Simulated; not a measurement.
# C2H2FNO: molecular dynamics

Aim: follow the molecule's vibrations and see whether its bonds hold. The start is relaxed first. Runs: 120 steps of 3 fs under a Nosé-Hoover thermostat at 500 K; 150 steps of 0.5 fs under a Nosé-Hoover thermostat at 700 K. SMILES of the start: N=C(F)C=O.

Program: an electronic-structure code. Level of theory: RKS B3LYP-D4/def2-SVP. These are calculated values, not measurements.

**1. The system as given**

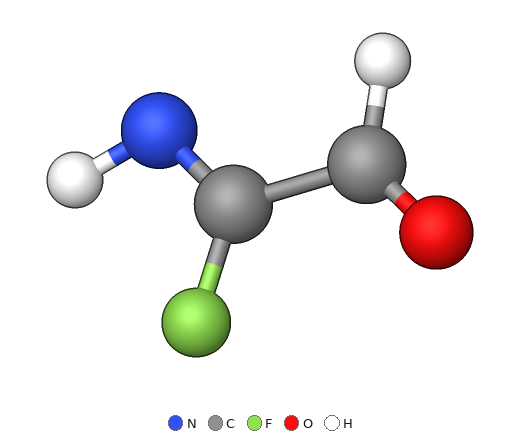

The starting structure, seen from a chosen angle (nitrogen blue, carbon grey, fluorine green, oxygen red, hydrogen white).

As a file:

```xyz
7

N    -1.3164   -0.3986    0.3393
C    -0.1377    0.0351    0.3538
F     0.3322    0.4674    1.5035
C     0.7923    0.0271   -0.8829
O     1.8823    0.3805   -0.8633
H    -1.7272   -0.2279    1.2821
H     0.2357   -0.3516   -1.7782
```

**2. Preparing the start**

The input, input.yaml:

```yaml
crystal:
  periodic: [false, false, false]
  atoms:
    - { symbol: "N", position_ang: [-1.3164, -0.3986, 0.3393] }
    - { symbol: C, position_ang: [-0.1377, 0.0351, 0.3538] }
    - { symbol: F, position_ang: [0.3322, 0.4674, 1.5035] }
    - { symbol: C, position_ang: [0.7923, 0.0271, -0.8829] }
    - { symbol: O, position_ang: [1.8823, 0.3805, -0.8633] }
    - { symbol: H, position_ang: [-1.7272, -0.2279, 1.2821] }
    - { symbol: H, position_ang: [0.2357, -0.3516, -1.7782] }
basis:
  gaussian: { orbitals: def2-SVP }
hamiltonian:
  xc: b3lyp
  dispersion: d4
relax:
  f_tol: 0.02
  max_steps: 40
scf:
  lower_state_search: "off"
output:
  orbitals: {}
```

Launch:

```console
dft run input.yaml --threads 1 --pin off --max-ram 2048MiB --backend cpu --events-out ev --progress --plain --runs-dir out
```

What it wrote, cut to the lines that bear on the results:

```text
Warning: RAYON_NUM_THREADS=1 ignored (pool sized by the plan → 1); use --threads N
[...]
Functional definition: B3LYP
[...]
883 factors; integrals over basis functions are off by at most 3.4e-4 eV
[...]
mean field -8352.67541703 eV, -306.9551599291 hartree, gradient 5.7e-6 eV, S^2 0.000000; 0 other end points of the search recorded, 0 dependent functions left out
[...]
reference -8352.67558669 eV, -306.9551661639 hartree; 19, 19 occupied and 61, 61 virtual orbitals, 883 factors
relax step   1: F+E_penalty+E_count = -8352.85029010 eV  Δ(F+E_penalty+E_count) = +0.000e0 eV  max|allowed force component| = 5.598e0 eV/Å  Δτ_max = 0.0000 Å  (15 SCF iters, accepted)
[...]
relax step   7: F+E_penalty+E_count = -8353.15560928 eV  Δ(F+E_penalty+E_count) = -1.803e-4 eV  max|allowed force component| = 9.536e-2 eV/Å  Δτ_max = 0.0102 Å  (24 SCF iters, accepted)
[...]
relax step   8: F+E_penalty+E_count = -8353.15590840 eV  Δ(F+E_penalty+E_count) = -2.991e-4 eV  max|allowed force component| = 1.775e-2 eV/Å  Δτ_max = 0.0060 Å  (16 SCF iters, accepted)
Total energy: -8353.15607511 eV, -306.9728237876 hartree
Atom 0 at    -1.325869    -0.363911     0.322004 Å, force     0.006950    -0.001019    -0.003914 eV/Å
Atom 1 at    -0.136747     0.037183     0.372390 Å, force    -0.008920     0.001767     0.011891 eV/Å
Atom 2 at     0.467433     0.505561     1.468594 Å, force     0.002790    -0.002457    -0.001424 eV/Å
Atom 3 at     0.745769     0.023032    -0.848161 Å, force     0.006847    -0.001952    -0.017746 eV/Å
Atom 4 at     1.888750     0.391289    -0.839877 Å, force     0.002949     0.005043     0.008028 eV/Å
Atom 5 at    -1.797404    -0.294984     1.230602 Å, force    -0.006270     0.002194     0.005402 eV/Å
Atom 6 at     0.219269    -0.366170    -1.751252 Å, force    -0.004347    -0.003577    -0.002238 eV/Å
Dipole moment:    -0.366160    -0.090151     0.111044 e Å
Checks for a lower state left out: stability, starts, cluster_reference, orbital_swaps, neighbouring_geometries, increment
```

Run time: 19 s. Hardware: 1 thread of an Arm CPU, shared host; peak memory 0.12 GiB.

Relaxation path:

| step | energy from step 1 (eV) | largest force component (eV/Å) |
| --- | --- | --- |
| 1 | 0.0000 | 5.5981 |
| 2 | -0.2378 | 1.0127 |
| 3 | -0.2703 | 0.7683 |
| 4 | -0.2936 | 0.4853 |
| 5 | -0.3018 | 0.2463 |
| 6 | -0.3051 | 0.0814 |
| 7 | -0.3053 | 0.0954 |
| 8 | -0.3056 | 0.0177 |

Step 1 is the start.

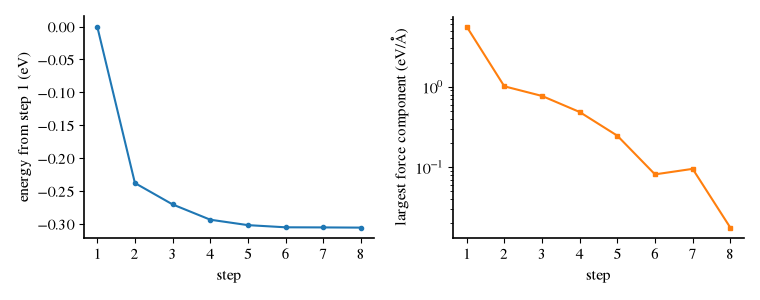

Energy and largest force along the relaxation.

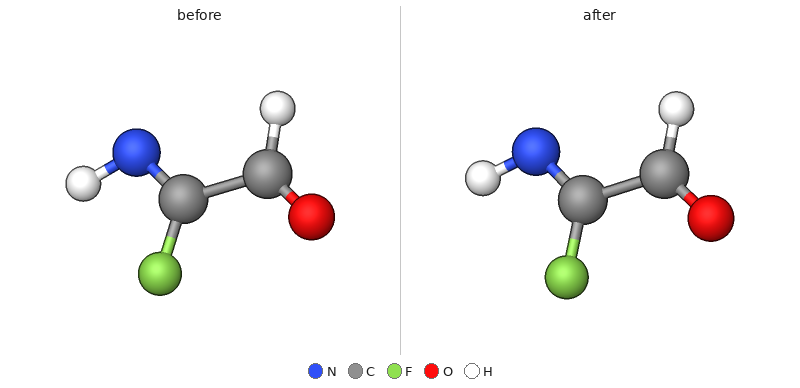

The structure before (left) and after (right), drawn at the same scale.

After: Bond lengths: N1–C2 1.256 Å, C2–F3 1.336 Å, C2–C4 1.506 Å, C4–O5 1.201 Å, N1–H6 1.026 Å, C4–H7 1.115 Å. Angles: N1–C2–F3 124.9°, N1–C2–C4 121.3°, F3–C2–C4 113.8°, C2–N1–H6 112.2°, C2–C4–O5 123.3°, C2–C4–H7 112.5°, O5–C4–H7 124.2°.

**3. Run 1**

120 steps of 3 fs under a Nosé-Hoover thermostat at 500 K, from the relaxed start.

The input, input.yaml:

```yaml
crystal:
  periodic: [false, false, false]
  atoms:
    - { symbol: "N", position_ang: [-1.325869, -0.363911, 0.322004] }
    - { symbol: C, position_ang: [-0.136747, 0.037183, 0.37239] }
    - { symbol: F, position_ang: [0.467433, 0.505561, 1.468594] }
    - { symbol: C, position_ang: [0.745769, 0.023032, -0.848161] }
    - { symbol: O, position_ang: [1.88875, 0.391289, -0.839877] }
    - { symbol: H, position_ang: [-1.797404, -0.294984, 1.230602] }
    - { symbol: H, position_ang: [0.219269, -0.36617, -1.751252] }
basis:
  gaussian: { orbitals: def2-SVP }
hamiltonian:
  xc: b3lyp
  dispersion: d4
md:
  timestep: 3.0
  n_steps: 120
  ensemble: nvt_nose_hoover
  temperature: 500.0
  initial_velocities: maxwell_boltzmann
  seed: 857601
  nose_hoover: { tau: 300.0, chain_length: 3 }
scf:
  lower_state_search: "off"
```

Launch:

```console
dft run input.yaml --threads 1 --pin off --max-ram 2048MiB --backend cpu --events-out ev --progress --plain --runs-dir out
```

What it wrote, cut to the lines that bear on the results:

```text
Warning: RAYON_NUM_THREADS=1 ignored (pool sized by the plan → 1); use --threads N
[...]
[... 1 set-up line as earlier in the session ...]
[...]
883 factors; integrals over basis functions are off by at most 3.2e-4 eV
[...]
mean field -8352.98001081 eV, -306.9663535442 hartree, gradient 4.9e-6 eV, S^2 0.000000; 0 other end points of the search recorded, 0 dependent functions left out
[...]
reference -8352.98017653 eV, -306.9663596343 hartree; 19, 19 occupied and 61, 61 virtual orbitals, 883 factors
md step     0: t =     0.00 fs  T =   500.0 K  F+E_penalty+E_count = -8353.15592295 eV  E_kin = 0.323150 eV  conserved = -8352.83277295 eV  (15 SCF iters)
[...]
md step    15: t =    45.00 fs  T =  1704.6 K  F+E_penalty+E_count = -8346.92487712 eV  E_kin = 1.101655 eV  conserved = -8345.81794309 eV  (24 SCF iters, 13 dispersion substeps)
[...]
md step    30: t =    90.00 fs  T =   862.2 K  F+E_penalty+E_count = -8345.27973754 eV  E_kin = 0.557236 eV  conserved = -8344.69901132 eV  (33 SCF iters, 13 dispersion substeps)
[...]
md step    45: t =   135.00 fs  T = 31648.1 K  F+E_penalty+E_count = -8343.48637892 eV  E_kin = 20.454199 eV  conserved = -8285.35499450 eV  (25 SCF iters, 47 dispersion substeps)
[...]
md step    58: t =   174.00 fs  T = 10275.0 K  F+E_penalty+E_count = -8342.88315096 eV  E_kin = 6.640712 eV  conserved = -8285.27122543 eV  (26 SCF iters, 47 dispersion substeps)
md step    59: t =   177.00 fs  T = 10255.0 K  F+E_penalty+E_count = -8343.50381063 eV  E_kin = 6.627823 eV  conserved = -8285.35538904 eV  (27 SCF iters, 47 dispersion substeps)
```

**4. The output, continued: dynamics from the start**

Output, continued, cut to the lines that bear on the results:

```text
md step    60: t =   180.00 fs  T =  9360.2 K  F+E_penalty+E_count = -8343.42088598 eV  E_kin = 6.049479 eV  conserved = -8285.33337155 eV  (25 SCF iters, 47 dispersion substeps)
[...]
md step    75: t =   225.00 fs  T =  3893.4 K  F+E_penalty+E_count = -8343.97594012 eV  E_kin = 2.516323 eV  conserved = -8285.35859333 eV  (25 SCF iters, 51 dispersion substeps)
[...]
md step    90: t =   270.00 fs  T =  1648.8 K  F+E_penalty+E_count = -8344.06685138 eV  E_kin = 1.065607 eV  conserved = -8285.39162505 eV  (26 SCF iters, 51 dispersion substeps)
[...]
md step   105: t =   315.00 fs  T =  1125.8 K  F+E_penalty+E_count = -8344.30484375 eV  E_kin = 0.727637 eV  conserved = -8285.37726527 eV  (25 SCF iters, 15 dispersion substeps)
[...]
Total energy: -8344.35950118 eV, -306.6495556585 hartree
Atom 0 at    -0.930017    -0.388481    -0.105433 Å, force     0.188060     0.297868     0.919009 eV/Å
Atom 1 at    -0.172319     0.030021     0.677817 Å, force    -1.318628    -0.865025    -1.844862 eV/Å
Atom 2 at     0.887640     0.850958     2.493901 Å, force     0.734049     0.392679     0.684487 eV/Å
Atom 3 at     1.047507     0.517698     1.241138 Å, force     2.073160    -0.030999    -1.964513 eV/Å
Atom 4 at     2.049166     0.578753     0.554719 Å, force    -1.687547     0.205768     2.222250 eV/Å
Atom 5 at    -1.780825     0.168909     3.869726 Å, force     0.010846    -0.000340    -0.016609 eV/Å
Atom 6 at   -18.935591   -15.782928   -68.445224 Å, force     0.000061     0.000048     0.000238 eV/Å
Dipole moment:    -0.171196    -0.079623    -0.467691 e Å
Checks for a lower state left out: stability, starts, cluster_reference, orbital_swaps, neighbouring_geometries, increment
```

Wall time 3.5 min (1 thread of an Arm CPU, shared host); peak memory 0.29 GiB.

**5. What the atoms did**

The trajectory, every 9 steps (energies from step 0):

| time (fs) | T (K) | potential energy change (meV/atom) | conserved energy change (meV/atom) |
| --- | --- | --- | --- |
| 0.0 | 500 | 0.0 | 0.00 |
| 27.0 | 299 | 38.0 | 19.37 |
| 54.0 | 732 | 976.7 | 999.80 |
| 81.0 | 372 | 1058.8 | 1049.92 |
| 108.0 | 75658 | 1745.0 | 9661.24 |
| 135.0 | 31648 | 1381.4 | 9639.68 |
| 162.0 | 15213 | 1396.5 | 9649.95 |
| 189.0 | 6841 | 1473.2 | 9666.18 |
| 216.0 | 3910 | 1388.3 | 9646.75 |
| 243.0 | 2735 | 1297.6 | 9635.75 |
| 270.0 | 1649 | 1298.4 | 9634.45 |
| 297.0 | 1271 | 1280.0 | 9637.74 |
| 324.0 | 1099 | 1249.0 | 9632.95 |
| 351.0 | 830 | 1247.8 | 9632.00 |
| 360.0 | 675 | 1256.7 | 9634.77 |

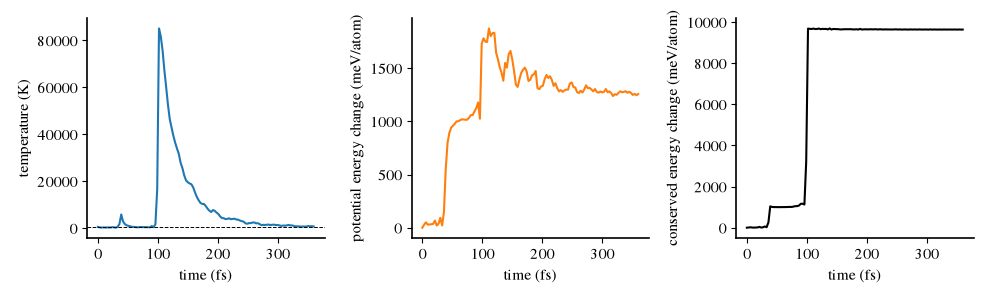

Time series of the run, each on its own scale. The dashed line is the set temperature.

Bonds that form or break, judged by distance (formed within 1.15 times the sum of covalent radii and held on average over 12 fs, broken when stretched by half; pairs already stretched at the start don't count as bonds):

| time (fs) | bond | event |
| --- | --- | --- |
| 39.0 | N1–H6 | breaks |
| 102.0 | C4–H7 | breaks |
| 123.0 | C2–F3 | breaks |
| 141.0 | F3–C4 | forms |

On run 1: The temperature runs away to 85130 K: the integration has become unstable, and nothing after that is physical.

[end of part 1 of 2]
